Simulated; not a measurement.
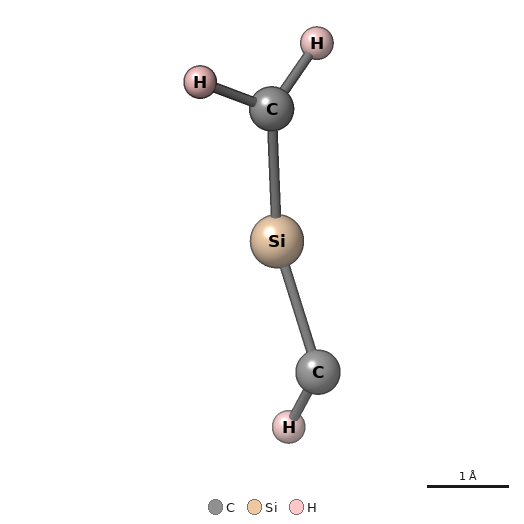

Depth is shown by fading: the farther an atom, the more it takes the colour of the background. The species has charge −1 and is a spin singlet. Computed geometry: PBE-D4/def2-SVPD optimisation. No frequency run is at hand to confirm it as a minimum. Masses are those of the most abundant isotopes; constants are for the rigid equilibrium geometry.

> Classify the rotor and give the rotational constants (GHz).

An asymmetric top (Cs): A = 130, B = 5.80, C = 5.77 GHz. Ray's parameter κ is −1.00, close to the prolate limit.

Cost: the run behind this (6 atoms in its input) took 6 s (wall time) on 2 threads of AMD EPYC 9R14. The host was shared with other jobs. The program was a development build.
